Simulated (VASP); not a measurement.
**Band-structure run, with input and output: InGaAs$_{2}$ (part 1 of 2)**

System: InGaAs$_{2}$ (R3m, 4 atoms in the cell).
Method: Kohn-Sham DFT of a periodic cell, PBEsol, VASP PAW PBE potentials, recommended, no spin polarisation (VASP 6.6.1).

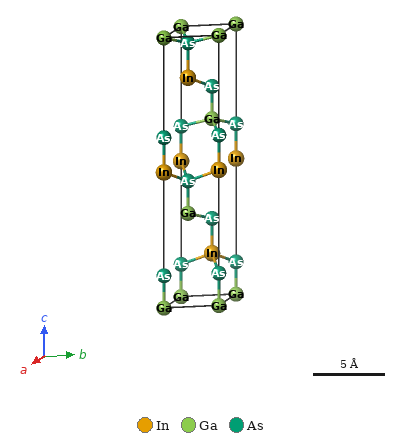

Figure 1. The structure (ball-and-stick view of the cell 3 times as large as that of the calculation, set on its symmetry axes, seen slightly off an axis). Near neighbours in the crystal (not all of them lie inside the picture): In has 4 As at 2.51 to 2.54 Å; Ga has 4 As at 2.36 to 2.42 Å; As has 1 Ga at 2.36 Å and 3 In at 2.51 Å; As has 3 Ga at 2.42 Å and 1 In at 2.54 Å.

INCAR:
```
PREC = Accurate ; ENCUT = 200
EDIFF = 1E-6 ; ISMEAR = 0
SIGMA = 0.02 ; LREAL = F
LASPH = T ; NELM = 100
ALGO = Normal ; ISIF = 2
LWAVE = F ; LCHARG = F
GGA = PS ; NBANDS = 26
```

KPOINTS:
```
regular mesh
0
Gamma
  9 9 9
```

KPOINTS_OPT:
```
path GLB1,BZGX,QFP1Z,LP
10
line-mode
reciprocal
 0.0000000000  0.0000000000  0.0000000000  G
 0.0000000000 -0.5000000000  0.0000000000  L

 0.0000000000 -0.5000000000  0.0000000000  L
 0.3750000001 -0.3125000000  0.1875000000  B1

 0.3125000000 -0.3125000000  0.5000000000  B
 0.0000000000  0.0000000000  0.5000000000  Z

 0.0000000000  0.0000000000  0.5000000000  Z
 0.0000000000  0.0000000000  0.0000000000  G

 0.0000000000  0.0000000000  0.0000000000  G
 0.3437500000 -0.3437500000  0.0000000000  X

 0.3437500000 -0.3125000000  0.3437500000  Q
 0.5000000000  0.0000000000  0.5000000000  F

 0.5000000000  0.0000000000  0.5000000000  F
 0.4687499999  0.0000000000  0.6562500000  P1

 0.4687499999  0.0000000000  0.6562500000  P1
 0.0000000000  0.0000000000  0.5000000000  Z

 0.0000000000 -0.5000000000  0.0000000000  L
 0.0000000000 -0.4687499999  0.3437500000  P
```

POSCAR:
```
InGaAs2                                 
1.0
    0.0000000001     -2.8321650529     -2.8321650531
   -2.8321650529      0.0000000001     -2.8321650531
    2.8479120117      2.8479120117     -5.6800770556
  In              Ga              As            
     1     1     2
Direct
     0.4985744551375293    0.4985744551375293    0.5042766345870209
     0.0007691112469577    0.0007691112469577    0.9976926662594828
     0.8809103284604347    0.8809103284604347    0.3572690146151443
     0.3697461051550782    0.3697461051550782    0.8907616845383518
```

Hardware: 1 thread of Intel Xeon (Sapphire Rapids), 64 GiB of memory available, shared host.

Command:
```bash
cat potpaw_PBE.64/In_d/POTCAR potpaw_PBE.64/Ga_d/POTCAR potpaw_PBE.64/As/POTCAR > POTCAR
mpirun -np 1 vasp_std > vasp.out
```

OSZICAR:
```
N       E                     dE             d eps       ncg     rms          rms(c)
DAV:   1     0.165504243288E+03    0.16550E+03   -0.10939E+04  4632   0.919E+02
DAV:   2    -0.544591445124E+01   -0.17095E+03   -0.16629E+03  4886   0.243E+02
DAV:   3    -0.171410852703E+02   -0.11695E+02   -0.11624E+02  5392   0.693E+01
DAV:   4    -0.173382915895E+02   -0.19721E+00   -0.19698E+00  5454   0.958E+00
DAV:   5    -0.173429040943E+02   -0.46125E-02   -0.46110E-02  5594   0.128E+00    0.666E+00
DAV:   6    -0.167398954584E+02    0.60301E+00   -0.10262E+00  6174   0.166E+01    0.352E+00
DAV:   7    -0.166640309521E+02    0.75865E-01   -0.43171E-01  5974   0.522E+00    0.918E-01
DAV:   8    -0.166596918989E+02    0.43391E-02   -0.68689E-02  5326   0.257E+00    0.559E-01
DAV:   9    -0.166596891552E+02    0.27437E-05   -0.44119E-03  5264   0.562E-01    0.145E-01
DAV:  10    -0.166598236940E+02   -0.13454E-03   -0.43547E-04  5678   0.161E-01    0.815E-02
DAV:  11    -0.166598773263E+02   -0.53632E-04   -0.88316E-05  4834   0.732E-02    0.210E-02
DAV:  12    -0.166598759004E+02    0.14259E-05   -0.78541E-06  5460   0.258E-02    0.104E-02
DAV:  13    -0.166598760312E+02   -0.13072E-06   -0.15484E-06  3740   0.647E-03
   1 F= -.16659876E+02 E0= -.16659876E+02  d E =-.195209E-13
       N       E                     dE             ncg
DAV:   1    -0.129318519714E+04   -0.43043E+05     4626
DAV:   2    -0.159314363992E+05   -0.14638E+05     4860
DAV:   3    -0.169823298232E+05   -0.10509E+04     5434
DAV:   4    -0.170013524181E+05   -0.19023E+02     5244
DAV:   5    -0.170017948112E+05   -0.44239E+00     5712
DAV:   6    -0.170018167332E+05   -0.21922E-01     6024
DAV:   7    -0.170018169206E+05   -0.18745E-03     5578
DAV:   8    -0.170018169242E+05   -0.36157E-05     3780
DAV:   9    -0.170018169248E+05   -0.54722E-06     3194
       N       E                     dE             ncg
DAV:   1     0.423308925879E+05   -0.36275E+04      268
DAV:   2     0.414810182352E+05   -0.84987E+03      308
DAV:   3     0.414241348650E+05   -0.56883E+02      310
DAV:   4     0.414232287026E+05   -0.90616E+00      310
DAV:   5     0.414232058551E+05   -0.22848E-01      336
DAV:   6     0.414232044631E+05   -0.13919E-02      380
DAV:   7     0.414232044560E+05   -0.71629E-05      336
DAV:   8     0.414232044558E+05   -0.14647E-06      236
```

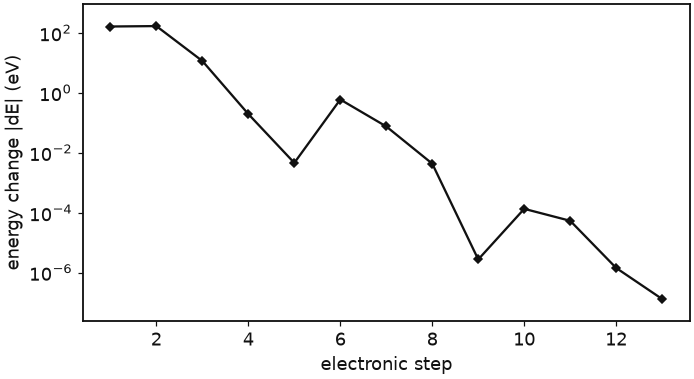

Figure 2. Convergence of the self-consistent field: energy change |dE| against the electronic step. It takes 13 electronic steps. The density is held fixed in the first few steps, and dE rises again when its update begins.

Parts of OUTCAR:
```
PREC = Accurate
   ENCUT = 200
   EDIFF = 1E-6
   ISMEAR = 0
   LREAL = F
   LASPH = T
   NELM = 100
   ISIF = 2
   GGA = PS

 ion  position               nearest neighbor table
   1  0.499  0.499  0.504-   3 2.51   3 2.51   3 2.51   4 2.54
   2  0.001  0.001  0.998-   3 2.36   4 2.42   4 2.42   4 2.42
   3  0.881  0.881  0.357-   2 2.36   1 2.51   1 2.51   1 2.51
   4  0.370  0.370  0.891-   2 2.42   2 2.42   2 2.42   1 2.54

  LATTYP: Found a trigonal (rhomboedric) cell.
 ALAT       =     6.9630798545
 COS(alpha) =     0.8345623442

  Lattice vectors:

 A1 = (   2.8479120116,   5.6800770646,  -2.8479120025)
 A2 = (   5.6800770646,   2.8479120116,  -2.8479120025)
 A3 = (   2.8479120117,   2.8479120117,  -5.6800770556)

Analysis of symmetry for initial positions (statically):
=====================================================================
 Subroutine PRICEL returns:
 Original cell was already a primitive cell.

 Routine SETGRP: Setting up the symmetry group for a
 trigonal (rhombohedral) supercell.

 Subroutine GETGRP returns: Found  6 space group operations
 (whereof  6 operations were pure point group operations)
 out of a pool of 12 trial point group operations.

The static configuration has the point symmetry C_3v.

Analysis of symmetry for dynamics (positions and initial velocities):
=====================================================================
 Subroutine PRICEL returns:
 Original cell was already a primitive cell.

 Routine SETGRP: Setting up the symmetry group for a
 trigonal (rhombohedral) supercell.

 Subroutine GETGRP returns: Found  6 space group operations
 (whereof  6 operations were pure point group operations)
 out of a pool of 12 trial point group operations.

The dynamic configuration has the point symmetry C_3v.

 Subroutine INISYM returns: Found  6 space group operations
 (whereof  6 operations are pure point group operations),
 and found     1 'primitive' translations

----------------------------------------------------------------------------------------

                                     Primitive cell

  volume of cell :      91.2479

  direct lattice vectors                    reciprocal lattice vectors
     0.000000000 -2.832165053 -2.832165053     0.088393881 -0.264692886 -0.088393881
    -2.832165053  0.000000000 -2.832165053    -0.264692886  0.088393881 -0.088393881
     2.847912012  2.847912012 -5.680077056     0.087905124  0.087905124 -0.087905124

  length of vectors
     4.005286229  4.005286229  6.963079851     0.292727313  0.292727313  0.152256142

  position of ions in fractional coordinates (direct lattice)
     0.498574455  0.498574455  0.504276635
     0.000769111  0.000769111  0.997692666
     0.880910328  0.880910328  0.357269015
     0.369746105  0.369746105  0.890761685

  ion indices of the primitive-cell ions
   primitive index   ion index
                 1           1
                 2           2
                 3           3
                 4           4

----------------------------------------------------------------------------------------

 KPOINTS: regular mesh

Automatic generation of k-mesh.
 Grid dimensions read from file:
 generate k-points for:    9    9    9

 Generating k-lattice:

  Cartesian coordinates                     Fractional coordinates (reciprocal lattice)
     0.009821542 -0.029410321 -0.009821542     0.111111111 -0.000000000 -0.000000000
    -0.029410321  0.009821542 -0.009821542    -0.000000000  0.111111111 -0.000000000
     0.009767236  0.009767236 -0.009767236     0.000000000  0.000000000  0.111111111

  Length of vectors
     0.032525257  0.032525257  0.016917349

  Shift w.r.t. Gamma in fractional coordinates (k-lattice)
     0.000000000  0.000000000  0.000000000

 Subroutine IBZKPT returns following result:
 ===========================================

 Found     85 irreducible k-points:

 Following reciprocal coordinates:
            Coordinates               Weight
  0.000000  0.000000  0.000000      1.000000
  0.111111 -0.000000  0.000000      6.000000
  0.222222  0.000000  0.000000      6.000000
  0.333333 -0.000000  0.000000      6.000000
  0.444444  0.000000  0.000000      6.000000
  0.111111  0.111111  0.000000      6.000000
  0.222222  0.111111  0.000000     12.000000
  0.333333  0.111111  0.000000     12.000000
  0.444444  0.111111  0.000000     12.000000
 -0.444444  0.111111  0.000000     12.000000
 -0.333333  0.111111  0.000000     12.000000
 -0.222222  0.111111  0.000000     12.000000
 -0.111111  0.111111  0.000000      6.000000
  0.222222  0.222222  0.000000      6.000000
  0.333333  0.222222  0.000000     12.000000
  0.444444  0.222222  0.000000     12.000000
 -0.444444  0.222222 -0.000000     12.000000
 -0.333333  0.222222 -0.000000     12.000000
 -0.222222  0.222222  0.000000      6.000000
  0.333333  0.333333  0.000000      6.000000
  0.444444  0.333333  0.000000     12.000000
 -0.444444  0.333333  0.000000     12.000000
 -0.333333  0.333333  0.000000      6.000000
  0.444444  0.444444  0.000000      6.000000
 [... further k-points ...]
```

Timing: the PBEsol band structure behind this (4 atoms in its input) took 42 s of wall time on one MPI rank of Intel Xeon Platinum 8488C (Sapphire Rapids). The machine was shared, so the time is rough.
